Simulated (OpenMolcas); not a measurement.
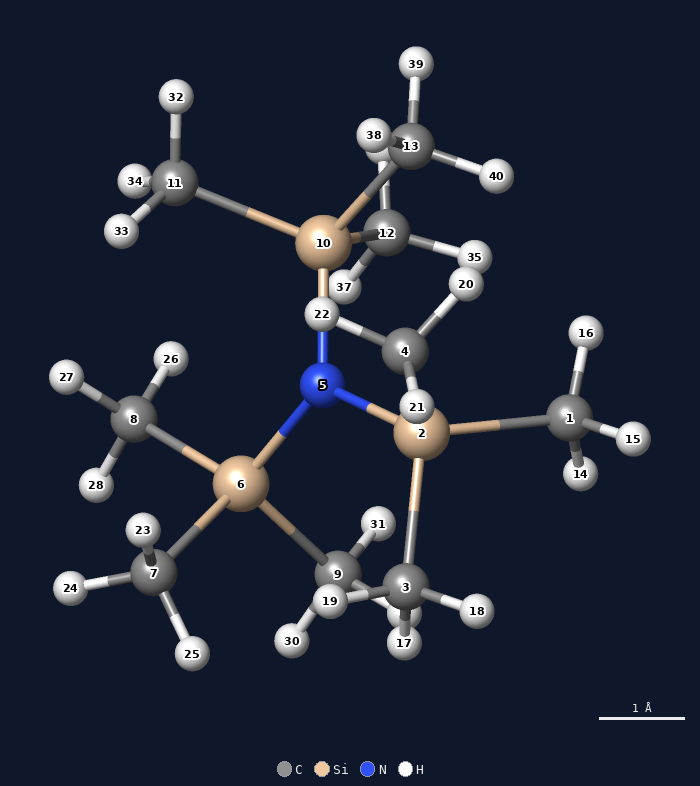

Figure 1. The structure (ball-and-stick view, seen at a tilt; atoms are numbered from 1 in the order of the input). Bond lengths as drawn: C–H 1.08 to 1.09 Å, C–Si 1.91 Å and N–Si 1.76 Å.

**Run report: C9H27NSi3, excited-state calculation (part 1 of 4)**

- system: C9H27NSi3
- method: CASPT2/STO-3G (OpenMolcas 26.06)

The geometry comes from this level: GFN2-xTB.

The input
```
&GATEWAY
Coord
40
bohr
C     -4.59940441    -2.65950606     1.42175435
Si    -3.22657508     0.57075398     0.57857745
C     -5.10269517     1.74194954    -2.26205886
C     -3.83368739     3.01522811     3.16468655
N      0.04682741     0.25702165     0.04076139
Si     1.22131110     0.33608779    -3.07654972
C      0.38149791     3.47817321    -4.64317047
C      4.80485544     0.10346251    -3.33058560
C     -0.09730200    -2.48268439    -4.90591799
Si     2.04354983    -0.69914197     2.53111807
C      4.90639042     1.49010574     2.73936589
C      3.00475902    -4.14040884     2.01756610
C      0.53261931    -0.56206124     5.79596010
H     -4.46419451    -3.94538910    -0.17066117
H     -6.57998857    -2.51462076     1.93538191
H     -3.61045404    -3.52836434     2.99109630
H     -4.76653179     0.63782036    -3.95107718
H     -7.10761900     1.62431409    -1.83906257
H     -4.68519798     3.69802395    -2.69816986
H     -4.17296882     2.14096521     4.98488965
H     -5.48511905     4.14626699     2.71570652
H     -2.24333168     4.29134126     3.37115802
H     -0.00827700     4.92611916    -3.24537785
H      1.93434256     4.14222297    -5.80958502
H     -1.26301735     3.31919055    -5.85395579
H      5.57348264    -1.50656526    -2.32959767
H      5.73127477     1.78473294    -2.61889585
H      5.32798832    -0.09327688    -5.30538720
H     -2.14293053    -2.55984191    -4.82745656
H      0.44945246    -2.40836146    -6.88149437
H      0.60881307    -4.24623350    -4.13245309
H      5.39363741     1.85805431     4.69774576
H      4.53080736     3.29407609     1.84208613
H      6.56048660     0.68003684     1.84450498
H      1.37417104    -5.37806606     2.14795720
H      4.36186584    -4.75196200     3.42885136
H      3.84699106    -4.43584862     0.17377921
H      0.20165267     1.36485469     6.40314800
H      1.80030428    -1.42377635     7.16089038
H     -1.24784285    -1.56474992     5.89450932
Basis = STO-3G
Group = NoSym
RICD
&SEWARD
&RASSCF
FileOrb = $CurrDir/step2.RasOrb
Spin = 1
Nactel = 2 0 0
Inactive = 64
Ras2 = 2
CIRoot = 3 3 1
OrbListing = Nothing
&CASPT2
Multistate = all
Imaginary = 0.2
&RASSI
NrOfJobIphs = 1 all
IphNames
JOBMIX
EJob
```

Machine: 1 thread of Arm Neoverse N1, 24 GiB of memory available, shared host.

Launched with:
```bash
export MOLCAS_MEM=1860
pymolcas step3.input > step3.log
```

What the program printed
```
--- Start Module: gateway ---

                                              &GATEWAY

                       available to each process: 1.9 GB of memory, 1 thread

++    Symmetry information:
      ---------------------

                    Character Table for C1

                             E
                    a        1  x, y, xy, Rz, z, xz, Ry, yz, Rx, I
--

++    Basis set information:
      ----------------------

      Basis set label: C.STO-3G.........

      Electronic valence basis set:
      ------------------
      Associated Effective Charge   6.000000 au
      Associated Actual Charge      6.000000 au
      Nuclear Model: Point charge

      Shell  nPrim  nBasis  Cartesian Spherical Contaminant
         s       6       2        X
         p       3       1        X

      Basis set label: SI.STO-3G.........

      Electronic valence basis set:
      ------------------
      Associated Effective Charge  14.000000 au
      Associated Actual Charge     14.000000 au
      Nuclear Model: Point charge

      Shell  nPrim  nBasis  Cartesian Spherical Contaminant
         s       9       3        X
         p       6       2        X

      Basis set label: C.STO-3G.........

      Electronic valence basis set:
      ------------------
      Associated Effective Charge   6.000000 au
      Associated Actual Charge      6.000000 au
      Nuclear Model: Point charge

      Shell  nPrim  nBasis  Cartesian Spherical Contaminant
         s       6       2        X
         p       3       1        X

      Basis set label: N.STO-3G.........

      Electronic valence basis set:
      ------------------
      Associated Effective Charge   7.000000 au
      Associated Actual Charge      7.000000 au
      Nuclear Model: Point charge

      Shell  nPrim  nBasis  Cartesian Spherical Contaminant
         s       6       2        X
         p       3       1        X

      Basis set label: SI.STO-3G.........

      Electronic valence basis set:
      ------------------
      Associated Effective Charge  14.000000 au
      Associated Actual Charge     14.000000 au
      Nuclear Model: Point charge

      Shell  nPrim  nBasis  Cartesian Spherical Contaminant
         s       9       3        X
         p       6       2        X

      Basis set label: C.STO-3G.........

      Electronic valence basis set:
      ------------------
      Associated Effective Charge   6.000000 au
      Associated Actual Charge      6.000000 au
      Nuclear Model: Point charge

      Shell  nPrim  nBasis  Cartesian Spherical Contaminant
         s       6       2        X
         p       3       1        X

      Basis set label: SI.STO-3G.........

      Electronic valence basis set:
      ------------------
      Associated Effective Charge  14.000000 au
      Associated Actual Charge     14.000000 au
      Nuclear Model: Point charge

      Shell  nPrim  nBasis  Cartesian Spherical Contaminant
         s       9       3        X
         p       6       2        X

      Basis set label: C.STO-3G.........

      Electronic valence basis set:
      ------------------
      Associated Effective Charge   6.000000 au
      Associated Actual Charge      6.000000 au
      Nuclear Model: Point charge

      Shell  nPrim  nBasis  Cartesian Spherical Contaminant
         s       6       2        X
         p       3       1        X

      Basis set label: H.STO-3G.........

      Electronic valence basis set:
      ------------------
      Associated Effective Charge   1.000000 au
      Associated Actual Charge      1.000000 au
      Nuclear Model: Point charge

      Shell  nPrim  nBasis  Cartesian Spherical Contaminant
         s       3       1        X
--

++    Molecular structure info:
      -------------------------

                    ************************************************
                    **** Cartesian Coordinates / bohr, angstrom ****
                    ************************************************

     Center  Label                x              y              z                     x              y              z
        1      C1              -4.599404      -2.659506       1.421754             -2.433900      -1.407350       0.752360
        2      SI2             -3.226575       0.570754       0.578577             -1.707430       0.302030       0.306170
        3      C3              -5.102695       1.741950      -2.262059             -2.700230       0.921800      -1.197030
        4      C4              -3.833687       3.015228       3.164687             -2.028700       1.595590       1.674680
        5      N5               0.046827       0.257022       0.040761              0.024780       0.136010       0.021570
        6      SI6              1.221311       0.336088      -3.076550              0.646290       0.177850      -1.628040
        7      C7               0.381498       3.478173      -4.643170              0.201880       1.840570      -2.457060
        8      C8               4.804855       0.103463      -3.330586              2.542620       0.054750      -1.762470
        9      C9              -0.097302      -2.482684      -4.905918             -0.051490      -1.313780      -2.596100
       10      SI10             2.043550      -0.699142       2.531118              1.081400      -0.369970       1.339410
       11      C11              4.906390       1.490106       2.739366              2.596350       0.788530       1.449610
       12      C12              3.004759      -4.140409       2.017566              1.590050      -2.191010       1.067650
       13      C13              0.532619      -0.562061       5.795960              0.281850      -0.297430       3.067090
       14      H14             -4.464195      -3.945389      -0.170661             -2.362350      -2.087810      -0.090310
       15      H15             -6.579989      -2.514621       1.935382             -3.481980      -1.330680       1.024160
       16      H16             -3.610454      -3.528364       2.991096             -1.910570      -1.867130       1.582820
       17      H17             -4.766532       0.637820      -3.951077             -2.522340       0.337520      -2.090820
       18      H18             -7.107619       1.624314      -1.839063             -3.761190       0.859550      -0.973190
       19      H19             -4.685198       3.698024      -2.698170             -2.479300       1.956910      -1.427810
       20      H20             -4.172969       2.140965       4.984890             -2.208240       1.132950       2.637890
       21      H21             -5.485119       4.146267       2.715707             -2.902600       2.194110       1.437090
       22      H22             -2.243332       4.291341       3.371158             -1.187120       2.270880       1.783940
       23      H23             -0.008277       4.926119      -3.245378             -0.004380       2.606790      -1.717380
       24      H24              1.934343       4.142223      -5.809585              1.023610       2.191970      -3.074300
       25      H25             -1.263017       3.319191      -5.853956             -0.668360       1.756440      -3.097780
       26      H26              5.573483      -1.506565      -2.329598              2.949360      -0.797240      -1.232770
       27      H27              5.731275       1.784733      -2.618896              3.032860       0.944440      -1.385860
       28      H28              5.327988      -0.093277      -5.305387              2.819450      -0.049360      -2.807490
       29      H29             -2.142931      -2.559842      -4.827457             -1.133990      -1.354610      -2.554580
       30      H30              0.449452      -2.408361      -6.881494              0.237840      -1.274450      -3.641530
       31      H31              0.608813      -4.246233      -4.132453              0.322170      -2.247010      -2.186800
       32      H32              5.393637       1.858054       4.697746              2.854190       0.983240       2.485940
       33      H33              4.530807       3.294076       1.842086              2.397600       1.743150       0.974790
       34      H34              6.560487       0.680037       1.844505              3.471660       0.359860       0.976070
       35      H35              1.374171      -5.378066       2.147957              0.727180      -2.845950       1.136650
       36      H36              4.361866      -4.751962       3.428851              2.308200      -2.514630       1.814470
       37      H37              3.846991      -4.435849       0.173779              2.035740      -2.347350       0.091960
       38      H38              0.201653       1.364855       6.403148              0.106710       0.722250       3.388400
       39      H39              1.800304      -1.423776       7.160890              0.952680      -0.753430       3.789380
       40      H40             -1.247843      -1.564750       5.894509             -0.660330      -0.828030       3.119240

                    *************************************************
                    **** InterNuclear Distances / bohr, angstrom ****
                    *************************************************

     Atom centers         bohr        angstrom
   17 H17       3 C3      2.045700        1.082538
   26 H26       8 C8
   40 H40      13 C13     2.045762        1.082571
   19 H19       3 C3      2.047126        1.083292
   38 H38      13 C13     2.047247        1.083357
   27 H27       8 C8      2.047297        1.083383
   20 H20       4 C4      2.047581        1.083533
   34 H34      11 C11     2.047687        1.083589
   16 H16       1 C1      2.048343        1.083936
   25 H25       7 C7
   37 H37      12 C12     2.048460        1.083999
   29 H29       9 C9      2.048586        1.084065
   22 H22       4 C4      2.049470        1.084533
   33 H33      11 C11     2.049508        1.084553
   23 H23       7 C7      2.049950        1.084787
   31 H31       9 C9      2.051086        1.085388
   30 H30       9 C9      2.051187        1.085441
   36 H36      12 C12
   14 H14       1 C1      2.051224        1.085461
   15 H15       1 C1
   35 H35      12 C12
   21 H21       4 C4      2.051353        1.085529
   32 H32      11 C11
   28 H28       8 C8      2.052368        1.086067
   18 H18       3 C3      2.052434        1.086101
   39 H39      13 C13     2.052465        1.086118
   24 H24       7 C7      2.052513        1.086143
   34 H34      32 H32     3.300037        1.746304
   21 H21      20 H20     3.300328        1.746458
   31 H31      29 H29     3.301369        1.747009
   16 H16      14 H14     3.301438        1.747046
   37 H37      35 H35     3.301513        1.747086
   25 H25      24 H24     3.301888        1.747284
   39 H39      38 H38     3.302472        1.747593
   19 H19      18 H18     3.302493        1.747604
   28 H28      27 H27     3.302544        1.747631
   28 H28      26 H26     3.303479        1.748126
   18 H18      17 H17     3.303705        1.748245
   40 H40      39 H39     3.303755        1.748272
   19 H19      17 H17     3.307754        1.750388
   27 H27      26 H26
   40 H40      38 H38     3.307920        1.750476
   22 H22      20 H20     3.309342        1.751229
   34 H34      33 H33     3.309502        1.751313
   15 H15      14 H14     3.310441        1.751810
   36 H36      35 H35
   22 H22      21 H21     3.310566        1.751876
   16 H16      15 H15     3.310641        1.751916
   31 H31      30 H30
   37 H37      36 H36     3.310667        1.751930
   25 H25      23 H23     3.310781        1.751990
   33 H33      32 H32     3.310804        1.752002
   30 H30      29 H29     3.310962        1.752085
   24 H24      23 H23     3.311106        1.752162
    5 N5        2 SI2     3.332092        1.763267
   10 SI10      5 N5      3.332120        1.763282
    6 SI6       5 N5      3.332160        1.763303
    8 C8        6 SI6     3.600061        1.905070
    3 C3        2 SI2     3.600103        1.905092
   13 C13      10 SI10    3.600124        1.905104
   12 C12      10 SI10    3.609706        1.910174
    2 SI2       1 C1      3.609735        1.910190
    9 C9        6 SI6     3.609821        1.910235
    4 C4        2 SI2     3.609986        1.910322
   11 C11      10 SI10
    7 C7        6 SI6     3.610026        1.910343
   37 H37      26 H26     4.222365        2.234380
   40 H40      16 H16     4.226999        2.236832
   29 H29      17 H17     4.228045        2.237385
   38 H38      20 H20     4.663809        2.467982
   25 H25      19 H19     4.670527        2.471536
   34 H34      27 H27     4.672247        2.472447
   28 H28       6 SI6     4.692214        2.483012
   18 H18       2 SI2     4.692278        2.483047
   39 H39      10 SI10    4.692447        2.483136
   21 H21       2 SI2     4.738421        2.507464
   32 H32      10 SI10    4.738841        2.507687
   24 H24       6 SI6     4.739679        2.508130
   35 H35      10 SI10    4.742068        2.509394
   31 H31       6 SI6     4.742125        2.509425
   14 H14       2 SI2     4.742216        2.509472
   30 H30       6 SI6     4.754511        2.515979
   15 H15       2 SI2     4.754560        2.516005
   36 H36      10 SI10
   33 H33      10 SI10    4.754682        2.516070
   22 H22       2 SI2     4.754792        2.516127
   23 H23       6 SI6     4.754869        2.516168
   19 H19       2 SI2     4.758621        2.518154
   38 H38      10 SI10    4.758706        2.518199
   27 H27       6 SI6     4.758970        2.518338
   29 H29       6 SI6     4.771814        2.525135
   16 H16       2 SI2     4.771832        2.525145
   37 H37      10 SI10    4.772046        2.525258
   34 H34      10 SI10    4.772451        2.525472
   20 H20       2 SI2     4.772506        2.525501
   25 H25       6 SI6     4.773340        2.525943
   17 H17       2 SI2     4.784740        2.531975
   26 H26       6 SI6     4.784841        2.532029
   40 H40      10 SI10    4.784866        2.532042
   25 H25      17 H17     4.804717        2.542547
   40 H40      20 H20     4.807920        2.544242
   34 H34      26 H26     4.814409        2.547676
   33 H33      27 H27     4.860000        2.571801
   23 H23      19 H19     4.866338        2.575155
   38 H38      22 H22     4.871882        2.578089
   35 H35      16 H16     5.383193        2.848663
   29 H29      14 H14     5.384585        2.849399
   37 H37      31 H31     5.391232        2.852917
   27 H27      11 C11     5.429384        2.873106
   38 H38       4 C4      5.430961        2.873941
   19 H19       7 C7      5.431645        2.874303
   28 H28      24 H24     5.450734        2.884404
   21 H21      18 H18     5.453318        2.885771
   39 H39      32 H32     5.454314        2.886298
   20 H20      13 C13     5.486962        2.903575
   38 H38      32 H32     5.487107        2.903652
   25 H25       3 C3      5.489311        2.904818
   21 H21      19 H19     5.490979        2.905701
   27 H27      24 H24     5.491352        2.905899
   34 H34       8 C8      5.495111        2.907887
   32 H32      13 C13     5.540084        2.931686
   24 H24       8 C8      5.540475        2.931893
   21 H21       3 C3      5.541222        2.932288
   39 H39      36 H36     5.618410        2.973135
   30 H30      28 H28     5.625286        2.976773
   18 H18      15 H15     5.626332        2.977326
   12 C12       5 N5      5.656369        2.993222
    9 C9        5 N5      5.656536        2.993310
    5 N5        1 C1      5.656920        2.993513
--

            Nuclear Potential Energy           1311.28912258 au

--- Stop Module: gateway /rc=_RC_ALL_IS_WELL_ ---

--- Start Module: seward ---

                                              &SEWARD

                       available to each process: 1.9 GB of memory, 1 thread

               SEWARD will generate:
                  Multipole Moment integrals up to order  2
                  Kinetic Energy integrals
                  Nuclear Attraction integrals (point charge)
                  One-Electron Hamiltonian integrals
                  Velocity integrals
                  Orbital angular momentum around (  0.0069   0.0376   0.0060 )
                  Velocity quadrupole around (  0.0069   0.0376   0.0060 )
                  RI decomposed two-electron repulsion integrals stored Cholesky style
                   - acCD auxiliary basis
                   - CD Threshold:   1.00E-04

                   Integrals are discarded if absolute value <: 1.00E-14
                   Integral cutoff threshold is set to       <: 1.00E-16

            Nuclear Potential Energy           1311.28912258 au

      Basis set specifications :
      Symmetry species         a
      Basis functions          104

--- Stop Module: seward /rc=_RC_ALL_IS_WELL_ ---
--- Module seward spent 1 second ---

--- Start Module: rasscf ---

                                              &RASSCF

                       available to each process: 1.9 GB of memory, 1 thread

      Header of the ONEINT file:
      --------------------------

      OrdInt status: non-squared
```

Time and hardware: the OpenMolcas run behind this (40 atoms in its input) took 22 s (wall time) on one thread of Arm Neoverse N1. The machine was shared with other jobs.
